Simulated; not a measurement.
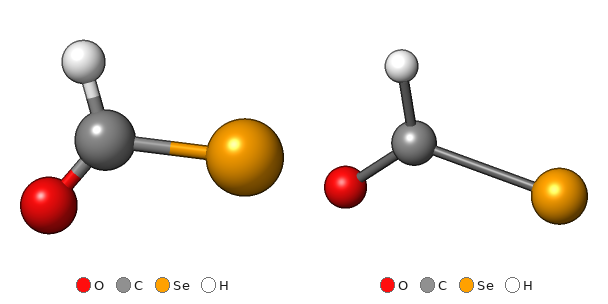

Both panels show the same species.

State: neutral, doublet. Computed geometry: PBE0-D4/def2-TZVP optimisation. No frequency run is at hand to confirm it as a minimum.

Identify the structure.

Formula CHOSe. The point group is Cs. It is an open-shell species. All atoms lie on one plane. Coordination: 1 C trigonal planar.

The parts below concern this one geometry. Atoms keep their numbers from picture to picture.

### Shape

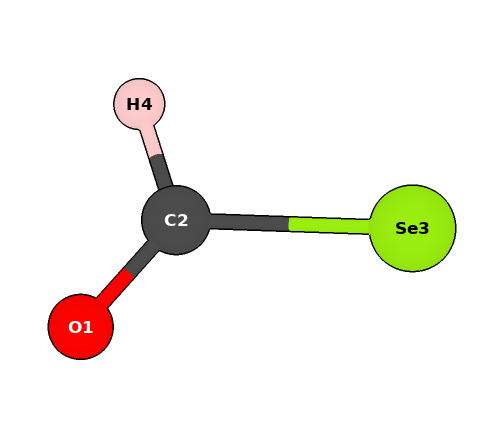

Atoms carry their numbers in the input. No frequency run is at hand to confirm it as a minimum.

Which atoms are bonded, and how long are the bonds?

```
  bond  length (Å)
 O1–C2       1.191
C2–Se3       1.919
 C2–H4       1.107
```

### Electronic properties

No frequency run is at hand to confirm it as a minimum. Properties computed with UKS r2SCAN-D4/def2-TZVPP.

Estimate the ⟨S²⟩ of the determinant.

Answer. 0.756.

### Charges

The questions are on Mulliken charges. No frequency run is at hand to confirm it as a minimum. Level of theory: UKS PBE0-D4/def2-TZVP.

Give the Mulliken charges atom by atom.

```csv
atom,value (e)
O1,−0.23
C2,0.08
Se3,0.04
H4,0.11
```

### Dipole moment

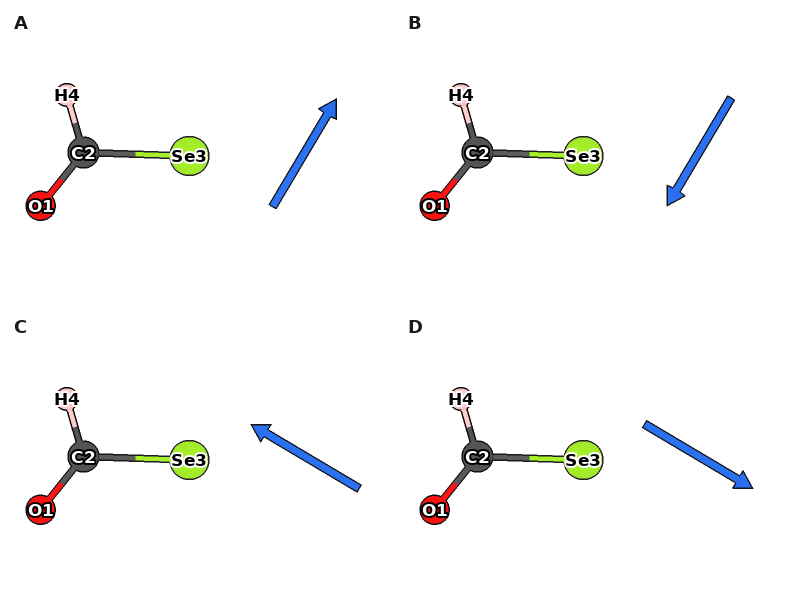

The same molecule four times, each with an arrow. No frequency run is at hand to confirm it as a minimum. Level of theory: UKS PBE0-D4/def2-TZVP.

Which arrow points along the dipole moment, from the negative to the positive end?

Answer. A. The dipole moment is 2.06 D; it points from the side of O1 to the side of Se3, H4 (the outermost atoms at the two ends).

Mulliken values depend strongly on the basis set and can even reverse the polarity of a bond.

Wall time of the runs with 4 atoms in the input: r2SCAN-D4/def2-TZVPP, 10 s; PBE0-D4/def2-TZVP, 37 s. They ran on 2 threads of Arm Neoverse V2. Launch command: `dft run in.yaml --threads 2 --pin off --events-out ev --progress --plain --max-ram 4352MiB`. This isn't a like-for-like benchmark. The hosts were shared with other jobs. The program was a development build.
